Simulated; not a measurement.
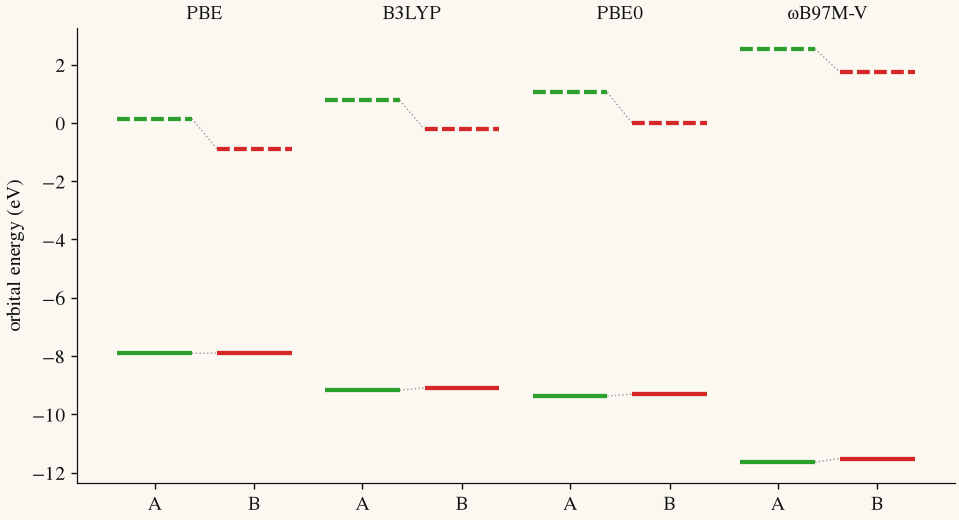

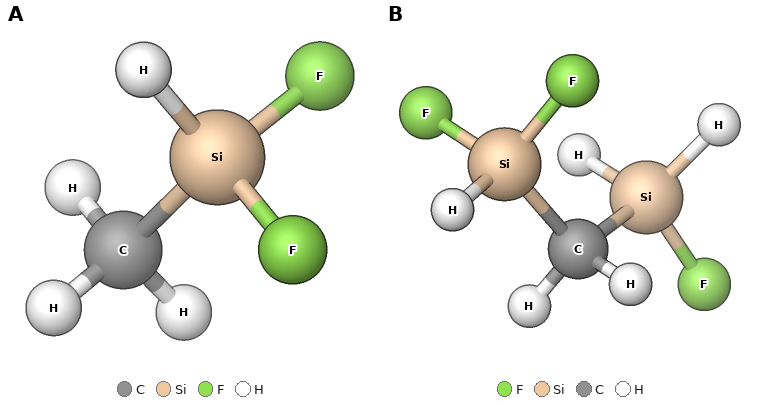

One change: A, CH₄F₂Si (SMILES C[SiH](F)F), becomes B, CH₅F₃Si₂ (SMILES F[SiH2]C[SiH](F)F). H on C is replaced by SiH₂F (bound through Si). HOMO (solid) and LUMO (dashed) computed in def2-TZVPP at PBE0-D4/def2-TZVP geometries, both minima by their frequencies, gas phase. Empty levels above zero depend strongly on the basis.

> What does the change do to HOMO and LUMO?

PBE: the HOMO hardly moves, the LUMO falls by 1.04 eV, and the separation goes from 8.05 to 7.01 eV. B3LYP: the HOMO rises by 0.08 eV, the LUMO falls by 1.00 eV, and the separation goes from 9.95 to 8.87 eV. PBE0: the HOMO rises by 0.06 eV, the LUMO falls by 1.05 eV, and the separation goes from 10.42 to 9.31 eV. ωB97M-V: the HOMO rises by 0.12 eV, the LUMO falls by 0.80 eV, and the separation goes from 14.18 to 13.26 eV.

> Do the functionals agree on the effect?

They agree on the direction for both levels; the HOMO shift lies between 0.01 and 0.12 eV and the LUMO shift between −1.05 and −0.80 eV, while the separations themselves differ by up to 6.3 eV between functionals.

Known limits of this run: one conformer of each flexible molecule.
